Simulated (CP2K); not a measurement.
# GFN2-xTB run of C2F4 (tetrafluoroethylene)

What is the vertical ionisation energy of C2F4 (tetrafluoroethylene) at GFN2-xTB? 

The results are computed with CP2K 2026.2.

1 further run of the same task is left out (set aside as unsound or not needed).

## Step 1: The system as given

C2F4: 6 atoms, total charge 0, spin state singlet. As SMILES, `FC(F)=C(F)F`. The shape is that of a PBE0-D4/def2-TZVP optimisation.

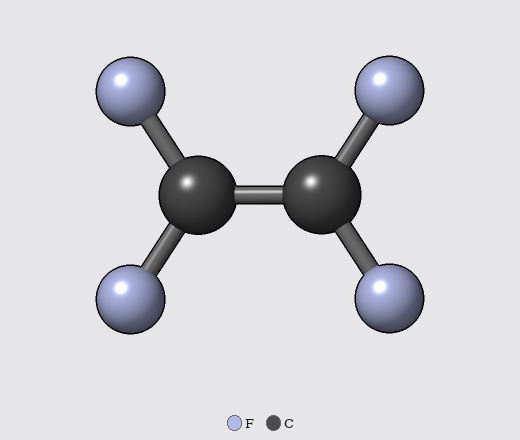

The structure, seen from a chosen angle (fluorine light blue, carbon dark grey).

## Step 2: The energy at GFN2-xTB

The input, gas.inp:

```
&GLOBAL
    PROJECT_NAME gas
    RUN_TYPE ENERGY
    PRINT_LEVEL MEDIUM
&END

&FORCE_EVAL
    METHOD Quickstep
    &DFT
        CHARGE 0
        MULTIPLICITY 1
        ! Quickstep
        &QS
            METHOD XTB
            EPS_DEFAULT 1.0E-10
            &XTB
                GFN_TYPE TBLITE
                &TBLITE
                    METHOD GFN2
                &END
                CHECK_ATOMIC_CHARGES F
            &END
        &END
        &POISSON
            PERIODIC NONE
            POISSON_SOLVER ANALYTIC
        &END
        &SCF
            SCF_GUESS ATOMIC
            EPS_SCF 1.0E-06
            MAX_SCF 150
            ADDED_MOS 2
            &DIAGONALIZATION
                ALGORITHM STANDARD
            &END
            &MIXING
                METHOD DIRECT_P_MIXING
                ALPHA 0.4
            &END
            &SMEAR ON
                METHOD FERMI_DIRAC
                ELECTRONIC_TEMPERATURE [K] 300
            &END
        &END
        &PRINT
            &MOMENTS
                PERIODIC F
                REFERENCE COM
                MAX_MOMENT 1
            &END
            &MO ON
                ENERGIES T
                OCCUPATION_NUMBERS T
                NDIGITS 6
                &EACH
                    QS_SCF 0
                &END
                ADD_LAST NUMERIC
            &END
            &HIRSHFELD OFF
            &END
        &END
    &END
    &SUBSYS
        &CELL
            ABC [angstrom] 18.3 19 17.7
            PERIODIC NONE
        &END
        &COORD
            F      1.169200    -1.134500    -0.708000
            C      0.202500    -0.640200     0.025700
            F     -0.337500    -1.520600     0.832300
            C     -0.188400     0.618800    -0.041100
            F      0.351500     1.499300    -0.847600
            F     -1.155200     1.113100     0.692600
        &END
        &TOPOLOGY
            &CENTER_COORDINATES
            &END
        &END
    &END
&END
```

Launch:

```bash
$ OMP_NUM_THREADS=1 cp2k.psmp gas.inp > gas.out
```

What it wrote:

```text
CP2K| version string:                                       CP2K version 2026.2
[...]
 GLOBAL| Method name                                                        CP2K
[...]
 GLOBAL| Run type                                                         ENERGY
[...]
                             - Atoms:                                          6
[...]
                             - Spherical basis functions:                     24
[...]
 Number of electrons:                                                         36
[...]
  *** SCF run converged in    11 steps ***
[...]
  Fermi energy:                                                -0.30846310704792
[...]
 TB_DIPOLE| Moment [Debye]          0.00038776      -0.00014259      -0.00027637
 TB_DIPOLE| Derivative [a.u.]       0.00000000       0.00000000       0.00000000
[...]
 ENERGY| Total FORCE_EVAL ( QS ) energy [hartree]            -23.156669218681053
[...]
```

It took 0.28 s on 1 thread of Arm Neoverse V1, shared host.

## Step 3: The doublet cation at the same level

The input, molecule.inp:

```
&GLOBAL
  PROJECT molecule
  RUN_TYPE ENERGY
  PRINT_LEVEL MEDIUM
&END GLOBAL

&FORCE_EVAL
  METHOD Quickstep
  &DFT
    CHARGE 1
    MULTIPLICITY 2
    LSD T
    ! Quickstep
    &QS
      METHOD XTB
      EPS_DEFAULT 1.0E-10
      &XTB
        GFN_TYPE TBLITE
        &TBLITE
          METHOD GFN2
        &END TBLITE
        CHECK_ATOMIC_CHARGES F
      &END XTB
    &END QS
    &POISSON
      PERIODIC NONE
      POISSON_SOLVER ANALYTIC
    &END POISSON
    &SCF
      SCF_GUESS ATOMIC
      EPS_SCF 1.0E-06
      MAX_SCF 150
      ADDED_MOS 2
      &DIAGONALIZATION
        ALGORITHM STANDARD
      &END DIAGONALIZATION
      &MIXING
        METHOD DIRECT_P_MIXING
        ALPHA 0.4
      &END MIXING
      &SMEAR ON
        METHOD FERMI_DIRAC
        ELECTRONIC_TEMPERATURE [K] 300
      &END SMEAR
    &END SCF
    ! extra output
    &PRINT
      &MOMENTS
        PERIODIC F
        REFERENCE COM
        MAX_MOMENT 1
      &END MOMENTS
      &MO ON
        ENERGIES T
        OCCUPATION_NUMBERS T
        NDIGITS 6
        &EACH
          QS_SCF 0
        &END EACH
        ADD_LAST NUMERIC
      &END MO
      &HIRSHFELD OFF
      &END HIRSHFELD
    &END PRINT
  &END DFT
  &SUBSYS
    &CELL
      ABC 18.3 19 17.7
      PERIODIC NONE
    &END CELL
    &COORD
      F      1.169200    -1.134500    -0.708000
      C      0.202500    -0.640200     0.025700
      F     -0.337500    -1.520600     0.832300
      C     -0.188400     0.618800    -0.041100
      F      0.351500     1.499300    -0.847600
      F     -1.155200     1.113100     0.692600
    &END COORD
    &TOPOLOGY
      &CENTER_COORDINATES
      &END CENTER_COORDINATES
    &END TOPOLOGY
  &END SUBSYS
&END FORCE_EVAL
```

Launch:

```bash
$ OMP_NUM_THREADS=1 cp2k.psmp -i molecule.inp -o molecule.out
```

What it wrote:

```text
CP2K| version string:                                       CP2K version 2026.2
[...]
 GLOBAL| Method name                                                        CP2K
[...]
 GLOBAL| Run type                                                         ENERGY
[...]
                             - Atoms:                                          6
[...]
                             - Spherical basis functions:                     24
[...]
 Number of electrons:                                                         18
[...]
  *** SCF run converged in    13 steps ***
[...]
  Fermi energy:                                                -0.75514531407998
[...]
 TB_DIPOLE| Moment [Debye]          0.00033457      -0.00010610      -0.00024248
 TB_DIPOLE| Derivative [a.u.]       0.00000000       0.00000000       0.00000000
[...]
 ENERGY| Total FORCE_EVAL ( QS ) energy [hartree]            -22.549137166853370
[...]
```

Run time: 0.3 s. Hardware: 1 thread of Arm Neoverse V1, shared host.

## Step 4: Outcome

At GFN2-xTB:

| quantity | value |
| --- | --- |
| singlet C2F4: total energy | -23.15667 Eh |
| singlet C2F4: dipole moment (from atomic charges alone) | 0.00 D |
| singlet C2F4: HOMO energy | -12.61 eV |
| singlet C2F4: LUMO energy | -7.52 eV |
| singlet C2F4: HOMO–LUMO gap | 5.10 eV |
| doublet cation: total energy | -22.54914 Eh |
| doublet cation: HOMO energy (highest over α and β) | -20.67 eV |
| doublet cation: LUMO energy (lowest over α and β) | -20.43 eV |
| vertical ionisation energy (to the doublet cation) | 16.532 eV |

What this shows: The vertical ionisation energy comes to 16.53 eV (381 kcal/mol). xTB total energies overstate such differences by several eV unless an empirical shift is taken off; none is applied here.
